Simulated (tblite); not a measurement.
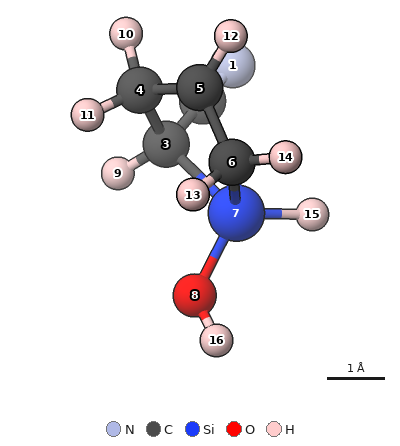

The structure (ball-and-stick view, seen at an oblique angle; atoms are numbered from 1 in the order of the input). Bond lengths as drawn: C–C 1.43 to 1.57 Å, C–H 1.07 to 1.10 Å, C–N 1.15 Å, C–Si 1.92 to 1.93 Å, H–O 0.95 Å, H–Si 1.46 Å and O–Si 1.63 Å.

## Run report: C₅H₈NOSi, frequency calculation

The run: frequency calculation of C₅H₈NOSi, multiplicity 2. Method and program: GFN2-xTB harmonic vibrations, gas phase (tblite 0.8.0).

It belongs to a series of runs on one base structure; here: H removed from sp3 C.

## Output
```
mode    cm-1     km/mol
  1      43.7      1.73
  2     126.9      5.07
  3     137.7      3.86
  4     170.9      5.16
  5     214.5      2.60
  6     251.3      9.90
  7     257.9    126.29
  8     356.6     13.65
  9     428.6     36.84
 10     451.9      8.09
 11     484.8      8.08
 12     590.9     92.44
 13     598.1      7.97
 14     671.5    130.78
 15     691.5     49.66
 16     720.8     37.66
 17     759.8      2.81
 18     788.5    252.11
 19     875.9      1.81
 20     898.1    203.60
 21     945.3     20.20
 22     973.1     23.71
 23    1025.0     10.92
 24    1071.9     59.15
 25    1090.4     30.62
 26    1149.0     14.09
 27    1170.2      6.65
 28    1202.5      8.06
 29    1238.2     23.84
 30    1279.1      4.56
 31    1305.9     16.77
 32    1449.7      3.36
 33    1468.0      1.01
 34    2317.5    258.48
 35    2383.4    369.07
 36    2881.6     22.92
 37    2898.3     40.40
 38    2951.3     20.57
 39    2989.5     32.43
 40    3025.3     31.17
 41    3122.8     36.54
 42    3663.2     28.62
```

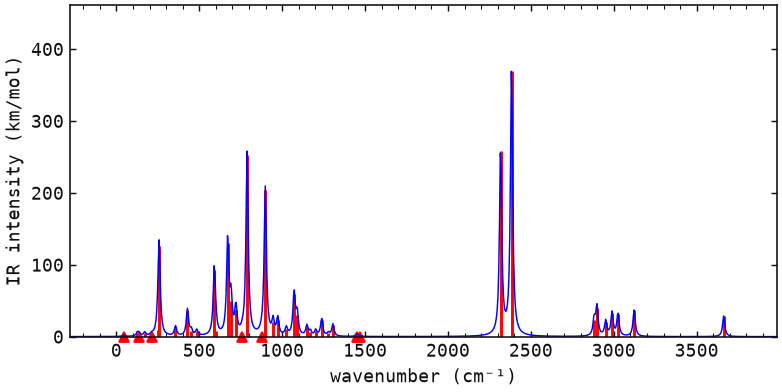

Harmonic infrared spectrum, unscaled: sticks (degenerate modes added up, dark ones marked on the axis) with a Lorentzian envelope of 16 cm⁻¹ full width, scaled to the tallest stick. 42 modes from 44 to 3663 cm⁻¹, none imaginary. The strongest line is at 2383 cm⁻¹ (369 km/mol).

The run was set up as follows.

## The input
```
{"job": {"kind": "ir", "xc": "GFN2-xTB", "basis": "xTB"}, "charge": 0, "multiplicity": 2}
N     -2.570811     2.034484     0.238233
C     -1.743411     1.386746    -0.219702
C     -0.713994     0.560882    -0.759477
C     -1.052318    -0.945031    -0.497459
C     -0.396996    -1.365323     0.758800
C      0.998738    -0.914974     0.898008
Si     0.949884     0.859821     0.149613
O      2.024508     1.152868    -1.036754
H     -0.648882     0.767681    -1.830097
H     -2.131174    -1.105921    -0.469998
H     -0.646786    -1.507726    -1.346424
H     -0.982248    -1.630377     1.620405
H      1.669516    -1.515431     0.272359
H      1.353659    -0.991333     1.922315
H      0.933183     1.911741     1.158299
H      2.949534     1.310837    -0.869531
```

The first line tells a small driver script what to run in tblite; the rest is the geometry in Å.

Run as:
```bash
OMP_NUM_THREADS=1 python <driver script> task.json out
```

## Summary

| quantity | value |
| --- | --- |
| outcome | converged |
| total energy | −637.6382 eV |
| zero-point energy | 73.0810 kcal/mol |
| hardware | 1 CPU thread, shared host |
| wall time | 0.94 s |
| peak memory | 0.18 GiB |

Hardware: one thread of Arm Neoverse N1. The machine was shared with other jobs.
